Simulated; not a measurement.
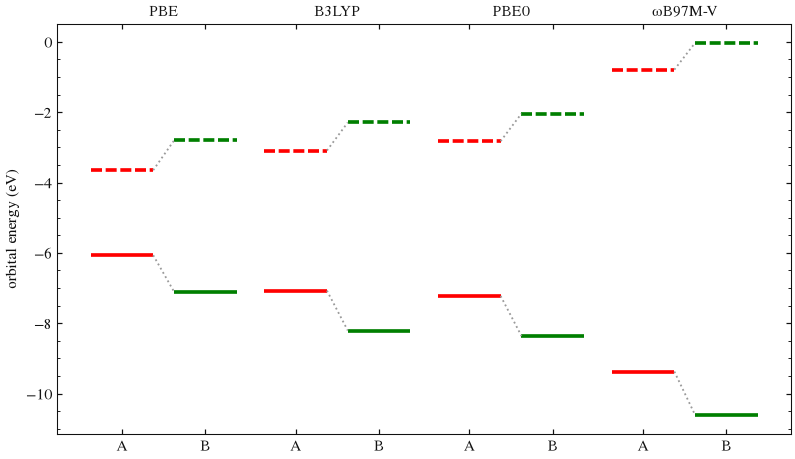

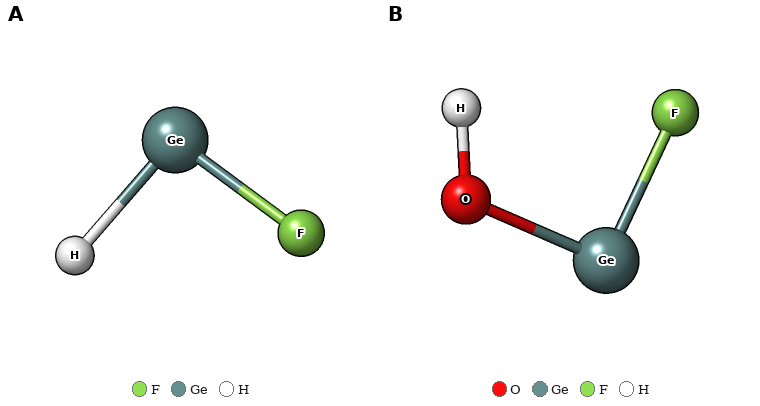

One change: A, GeHF (SMILES [F][GeH]), becomes B, GeHOF (SMILES [OH][Ge][F]). H on Ge is replaced by OH. HOMO (solid) and LUMO (dashed) computed in def2-TZVPP at PBE0-D4/def2-TZVP geometries, both minima by their frequencies, gas phase.

### What does the change do to HOMO and LUMO?

PBE: the HOMO falls by 1.04 eV, the LUMO rises by 0.85 eV, and the separation goes from 2.42 to 4.30 eV. B3LYP: the HOMO falls by 1.13 eV, the LUMO rises by 0.80 eV, and the separation goes from 3.98 to 5.91 eV. PBE0: the HOMO falls by 1.14 eV, the LUMO rises by 0.78 eV, and the separation goes from 4.40 to 6.32 eV. ωB97M-V: the HOMO falls by 1.24 eV, the LUMO rises by 0.77 eV, and the separation goes from 8.58 to 10.58 eV.

### Do the functionals agree on the effect?

They agree on the direction for both levels; the HOMO shift lies between −1.24 and −1.04 eV and the LUMO shift between 0.77 and 0.85 eV, while the separations themselves differ by up to 6.3 eV between functionals.
